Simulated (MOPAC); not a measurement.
**Run report: C2H5NOZn, polarizability calculation**

- system: C2H5NOZn
- method: MNDOD, closed shell (MOPAC 23.2.5)

The geometry comes from this level: GFN2-xTB.

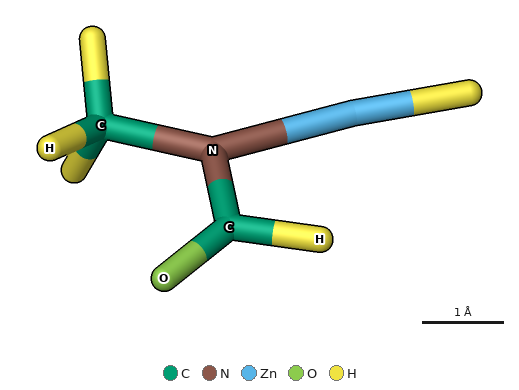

Figure 1. The input geometry (stick view, seen at a tilt). Sticks mark near contacts.

**Input file (job.mop)**
```
MNDOD 1SCF POLAR(E=(0.0,1.17)) THREADS=1 AUX(PRECISION=6)
polarizability of C2H5NOZn

C     0.000000  0    0.000000  0    0.000000  0   0   0   0
N     1.456218  1    0.000000  0    0.000000  0   1   0   0
Zn    1.860451  1  141.880340  1    0.000000  0   2   1   0
C     1.336476  1  116.295290  1 -178.875520  1   2   1   3
O     1.204558  1  129.453030  1   -0.519250  1   4   2   1
H     1.092519  1  110.546200  1  -95.759270  1   1   2   4
H     1.089000  1  109.002500  1  120.669150  1   1   6   2
H     1.091018  1  109.698460  1 -118.890640  1   1   7   6
H     1.477522  1  141.379670  1  178.954260  1   3   4   2
H     1.150675  1  120.776010  1  179.762250  1   4   5   2
```

Launch command:
```bash
mopac job.mop
```

**Log**
```
MOPAC v23.2.5
MNDOD CALCULATION RESULTS

 *  MNDOD      - The MNDOD Hamiltonian to be used
 *  POLAR      - CALCULATE FIRST, SECOND AND THIRD-ORDER POLARIZABILITIES
 *  1SCF       - DO 1 SCF AND THEN STOP
MNDOD 1SCF POLAR(E=(0.0,1.17)) THREADS=1 AUX(PRECISION=6)
 polarizability of C2H5NOZn

  ATOM    CHEMICAL      BOND LENGTH      BOND ANGLE     TWIST ANGLE
 NUMBER    SYMBOL       (ANGSTROMS)      (DEGREES)       (DEGREES)
   (I)                     NA:I           NB:NA:I       NC:NB:NA:I       NA    NB    NC
     1       C          0.00000000       0.0000000       0.0000000        0     0     0
     2       N          1.45621800  *    0.0000000       0.0000000        1     0     0
     3      Zn          1.86045100  *  141.8803400  *    0.0000000        2     1     0
     4       C          1.33647600  *  116.2952900  * -178.8755200  *     2     1     3
     5       O          1.20455800  *  129.4530300  *   -0.5192500  *     4     2     1
     6       H          1.09251900  *  110.5462000  *  -95.7592700  *     1     2     4
     7       H          1.08900000  *  109.0025000  *  120.6691500  *     1     6     2
     8       H          1.09101800  *  109.6984600  * -118.8906400  *     1     7     6
     9       H          1.47752200  *  141.3796700  *  178.9542600  *     3     4     2
    10       H          1.15067500  *  120.7760100  *  179.7622500  *     4     5     2

          CARTESIAN COORDINATES

    NO.       ATOM           X           Y           Z

     1         C          0.0000      0.0000      0.0000
     2         N          1.4562      0.0000      0.0000
     3        Zn          2.9199      1.1485      0.0000
     4         C          2.0483     -1.1980     -0.0235
     5         O          1.5535     -2.2961     -0.0366
     6         H         -0.3834      0.1226     -1.0156
     7         H         -0.3673      0.8174      0.6188
     8         H         -0.3584     -0.9512      0.3964
     9         H          4.1863      1.9094      0.0135
    10         H          3.1915     -1.0671     -0.0267

           Empirical Formula: C2 H5 N O Zn  =    10 atoms

      MOLECULAR POINT GROUP   :   C1

      RHF CALCULATION, NO. OF DOUBLY OCCUPIED LEVELS = 13

 -------------------------------------------------------------------------------
 MNDOD 1SCF POLAR(E=(0.0,1.17)) THREADS=1 AUX(PRECISION=6)
 polarizability of C2H5NOZn

     1SCF WAS SPECIFIED, SO BFGS WAS NOT USED
     SCF FIELD WAS ACHIEVED

                              MNDOD CALCULATION

          FINAL HEAT OF FORMATION =         12.06895 KCAL/MOL =      50.49650 KJ/MOL

          COSMO AREA              =        114.90 SQUARE ANGSTROMS
          COSMO VOLUME            =         95.25 CUBIC ANGSTROMS

          IONIZATION POTENTIAL    =         10.234905 EV
          HOMO LUMO ENERGIES (EV) =        -10.235 -0.411
          NO. OF FILLED LEVELS    =         13
          MOLECULAR WEIGHT        =        124.4476         POINT GROUP:  C1

          MOLECULAR DIMENSIONS (Angstroms)

            Atom       Atom       Distance
            H     9    H     8     5.38369
            O     5    H     7     3.71660
            H    10    H     6     1.65234

          SCF CALCULATIONS        =          1

          WALL-CLOCK TIME         =      0.016 SECONDS
          COMPUTATION TIME        =      0.014 SECONDS

  ATOM    CHEMICAL      BOND LENGTH      BOND ANGLE     TWIST ANGLE
 NUMBER    SYMBOL       (ANGSTROMS)      (DEGREES)       (DEGREES)
   (I)                     NA:I           NB:NA:I       NC:NB:NA:I       NA    NB    NC
     1       C          0.00000000       0.0000000       0.0000000        0     0     0
     2       N          1.45621800  *    0.0000000       0.0000000        1     0     0
     3      Zn          1.86045100  *  141.8803400  *    0.0000000        2     1     0
     4       C          1.33647600  *  116.2952900  * -178.8755200  *     2     1     3
     5       O          1.20455800  *  129.4530300  *   -0.5192500  *     4     2     1
     6       H          1.09251900  *  110.5462000  *  -95.7592700  *     1     2     4
     7       H          1.08900000  *  109.0025000  *  120.6691500  *     1     6     2
     8       H          1.09101800  *  109.6984600  * -118.8906400  *     1     7     6
     9       H          1.47752200  *  141.3796700  *  178.9542600  *     3     4     2
    10       H          1.15067500  *  120.7760100  *  179.7622500  *     4     5     2

                             CARTESIAN COORDINATES

   1    C        0.000000000     0.000000000     0.000000000
   2    N        1.456218000     0.000000000     0.000000000
   3   Zn        2.919878059     1.148467307     0.000000000
   4    C        2.048273518    -1.197950525    -0.023513850
   5    O        1.553540878    -2.296143277    -0.036639013
   6    H       -0.383433249     0.122614738    -1.015648726
   7    H       -0.367349964     0.817360719     0.618786279
   8    H       -0.358423369    -0.951161474     0.396414952
   9    H        4.186310588     1.909411813     0.013541351
  10    H        3.191482101    -1.067117784    -0.026657987

           Empirical Formula: C2 H5 N O Zn  =    10 atoms

      MOLECULAR POINT GROUP   :   C1

                  EIGENVALUES
 -43.73170 -36.55874 -28.98902 -21.03924 -17.84321 -16.68010 -15.62540 -14.25763
 -13.83360 -13.52758 -12.58918 -10.78530 -10.23491  -0.41124  -0.21014   0.35973
   1.80130   2.46644   3.40206   4.18951   4.36670   4.98971   5.62609   6.22033
   8.07654

              NET ATOMIC CHARGES AND DIPOLE CONTRIBUTIONS

  ATOM NO.   TYPE          CHARGE      No. of ELECS.   s-Pop       p-Pop
    1          C           0.192661        3.8073     1.20637     2.60097
    2          N          -0.471796        5.4718     1.53216     3.93963
    3         Zn           0.340766        1.6592     0.93534     0.72389
    4          C           0.362204        3.6378     1.18732     2.45048
    5          O          -0.367203        6.3672     1.88065     4.48655
    6          H          -0.015407        1.0154     1.01541
    7          H          -0.013056        1.0131     1.01306
    8          H           0.010573        0.9894     0.98943
    9          H          -0.033720        1.0337     1.03372
   10          H          -0.005021        1.0050     1.00502
 DIPOLE           X         Y         Z       TOTAL
 POINT-CHG.     1.581     3.453     0.079     3.799
 HYBRID        -0.999    -0.524    -0.030     1.129
 SUM            0.582     2.929     0.049     2.987

          ATOMIC ORBITAL ELECTRON POPULATIONS

     Atom    s        px        py        pz
    1  C   1.20637   0.78045   0.91614   0.90438
    2  N   1.53216   1.11846   1.17459   1.64658
    3 Zn   0.93534   0.39595   0.19025   0.13770
    4  C   1.18732   0.85959   0.83238   0.75851
    5  O   1.88065   1.75987   1.28682   1.43987
    6  H   1.01541
    7  H   1.01306
    8  H   0.98943
    9  H   1.03372
   10  H   1.00502

          MOLECULAR WEIGHT =  124.45

          ROTATIONAL CONSTANTS IN CM(-1)

          A =    0.23112889   B =    0.06720175   C =    0.05257862

           PRINCIPAL MOMENTS OF INERTIA IN UNITS OF 10**(-40)*GRAM-CM**2

          A =      121.1185   B =      416.5664   C =      532.4216

 ROTATION MATRIX FOR ORIENTATION OF MOLECULE:

         0.580461   -0.814272    0.005039
         0.814256    0.580372   -0.012480
         0.007237    0.011347    0.999909

          CARTESIAN COORDINATES

    NO.       ATOM         X         Y         Z

     1         C       -1.4079    1.6319   -0.0012
     2         N       -0.5626    0.4462    0.0061
     3        Zn        1.2221   -0.0791   -0.0009
     4         C       -1.1946   -0.7315    0.0005
     5         O       -2.3761   -0.9661   -0.0014
     6         H       -1.5380    2.0038   -1.0203
     7         H       -0.9511    2.4124    0.6054
     8         H       -2.3876    1.3762    0.4052
     9         H        2.5769   -0.6686    0.0096
    10         H       -0.4245   -1.5864    0.0015

 ENERGY OF "REORIENTED" SYSTEM WITHOUT FIELD:       12.0689542599

  NFREQ=  2  IWFLB=  0  IBET=  1  IGAM=  1
  ATOL= 0.10000D-02  BTOL= 0.10000D-02    MAXITU=  500    MAXITA=  150

 CALCULATION OF STATIC FIELD QUANTITIES

 +++++ ALPHA AT       0.00000 EV.

                           COMPONENTS OF ALPHA

                     *X           *Y           *Z
           *=X:      50.3533       8.0073       5.7506
           *=Y:       0.9950      30.1992       8.3548
           *=Z:       0.0670      -0.1782      10.4125

  ISOTROPIC AVERAGE ALPHA =      30.32166 A.U. =      4.49295 ANG.**3

 +++++ BETA (SECOND HARMONIC GENERATION) AT       0.00000 EV.

                              COMPONENTS OF BETA
            *XX         *XY         *YY         *XZ         *YZ         *ZZ
   *=X  -381.26823    35.48859    49.52994   -10.27807    16.96763     6.10683
   *=Y    59.70539    45.61386    19.61307    20.55650    -7.68094    -6.50879
   *=Z    -0.69821    -3.77052    -1.78650    14.03313    -9.64393     3.24462

 AVERAGE BETAX(SHG) VALUE AT   0.00000 EV =       -193.7748 a.u. = -0.167410E-29 ESU
 AVERAGE BETAY(SHG) VALUE AT   0.00000 EV =         32.7450 a.u. =  0.282898E-30 ESU
 AVERAGE BETAZ(SHG) VALUE AT   0.00000 EV =         -5.7338 a.u. = -0.495365E-31 ESU

 AVERAGE BETA (SHG) VALUE AT   0.00000 EV =        196.6057 a.u. =  0.169856E-29 ESU
   (1 a.u. = 8.639418X10-33 esu)

 +++++ ALPHA AT       0.00000 EV.

                           COMPONENTS OF ALPHA

                     *X           *Y           *Z
           *=X:      49.7251       8.0951       5.8588
           *=Y:       1.6000      30.3957       8.4478
           *=Z:      -0.1048      -0.1811      10.4145

  ISOTROPIC AVERAGE ALPHA =      30.17842 A.U. =      4.47172 ANG.**3

 GAMMA (THIRD HARMONIC GENERATION) AT    0.00000 EV.

 GAMMA(X,X,X,X) =         17192.82072
 GAMMA(Y,Y,Y,Y) =          3801.91778
 GAMMA(Z,Z,Z,Z) =           -34.12005
 GAMMA(X,X,Y,Y) =          1847.52340
 GAMMA(X,X,Z,Z) =            17.21948
 GAMMA(Y,Y,X,X) =          2660.33263
 GAMMA(Y,Y,Z,Z) =             5.98702
 GAMMA(Z,Z,X,X) =          1603.93791
 GAMMA(Z,Z,Y,Y) =           251.88334

 AVERAGE GAMMA VALUE AT    0.00000 =          5469.50045 a.u. =         2754.82470 ESU (X10-39)

 CALCULATION FOR A FREQUENCY OF    1.17000 EV  =       0.04300 A.U.
                  WAVELENGTH OF    1059.69 NM  =    9436.68297 CM(-1)

 +++++ ALPHA AT       1.17000 EV.

                           COMPONENTS OF ALPHA

                     *X           *Y           *Z
           *=X:      50.6568       7.8232       5.5299
           *=Y:      -0.1908      30.4482       8.1379
           *=Z:       0.4018      -0.0399      10.8734

  ISOTROPIC AVERAGE ALPHA =      30.65947 A.U. =      4.54300 ANG.**3

 +++++ BETA (SECOND HARMONIC GENERATION) AT       1.17000 EV.

                              COMPONENTS OF BETA
            *XX         *XY         *YY         *XZ         *YZ         *ZZ
   *=X  -402.52129    45.50961    50.68505    -1.30179    18.78207    12.04069
   *=Y    78.30209    34.03747     9.18978     9.94839   -11.43980    -6.67374
   *=Z    18.16371    -7.75947    -4.73712    19.64860   -12.38526     3.74931

 AVERAGE BETAX(SHG) VALUE AT   1.17000 EV =       -207.4932 a.u. = -0.179262E-29 ESU
 AVERAGE BETAY(SHG) VALUE AT   1.17000 EV =         33.0893 a.u. =  0.285872E-30 ESU
 AVERAGE BETAZ(SHG) VALUE AT   1.17000 EV =         -0.1617 a.u. = -0.139729E-32 ESU

 AVERAGE BETA (SHG) VALUE AT   1.17000 EV =        210.1151 a.u. =  0.181527E-29 ESU
   (1 a.u. = 8.639418X10-33 esu)

 +++++ ALPHA AT       3.51000 EV.

                           COMPONENTS OF ALPHA

                     *X           *Y           *Z
           *=X:      54.8925      10.2990       7.0411
           *=Y:       1.9405      33.6253       9.2653
           *=Z:       0.2190      -0.0813      12.0648

  ISOTROPIC AVERAGE ALPHA =      33.52754 A.U. =      4.96798 ANG.**3

 GAMMA (THIRD HARMONIC GENERATION) AT    1.17000 EV.

 GAMMA(X,X,X,X) =         19279.75106
 GAMMA(Y,Y,Y,Y) =          4673.57825
 GAMMA(Z,Z,Z,Z) =            -6.16877
 GAMMA(X,X,Y,Y) =          2304.23909
 GAMMA(X,X,Z,Z) =           -96.08743
 GAMMA(Y,Y,X,X) =          3596.26682
 GAMMA(Y,Y,Z,Z) =            24.49556
 GAMMA(Z,Z,X,X) =          1849.46359
 GAMMA(Z,Z,Y,Y) =           370.33439

 AVERAGE GAMMA VALUE AT    1.17000 =          6399.17451 a.u. =         3223.07388 ESU (X10-39)

 *                    *
 * JOB ENDED NORMALLY *
 *                    *

 TOTAL JOB TIME:             0.06 SECONDS

 == MOPAC DONE ==
```

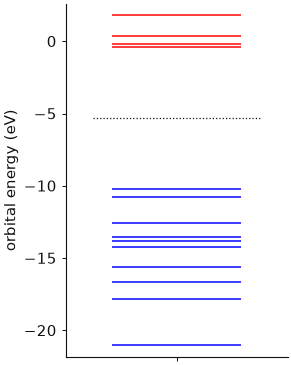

Figure 2. Orbital energies near the frontier; the dotted line parts filled from empty levels, and levels within 0.02 eV of each other stand side by side. Highest filled −10.23 eV, lowest empty −0.41 eV, 9.82 eV apart.

**Summary**

```json
{"quantity": "outcome", "value": "converged"}
{"quantity": "heat of formation", "value": "12.07 kcal/mol"}
{"quantity": "basis functions", "value": "25"}
{"quantity": "HOMO", "value": "−10.23 eV"}
{"quantity": "LUMO", "value": "−0.41 eV"}
{"quantity": "dipole moment", "value": "2.99 D"}
{"quantity": "hardware", "value": "1 thread of Arm Neoverse N1, 16 GiB of memory available, shared host"}
{"quantity": "peak memory", "value": "0.12 GiB"}
```

**Remarks**

MOPAC's energies along a path are heats of formation.
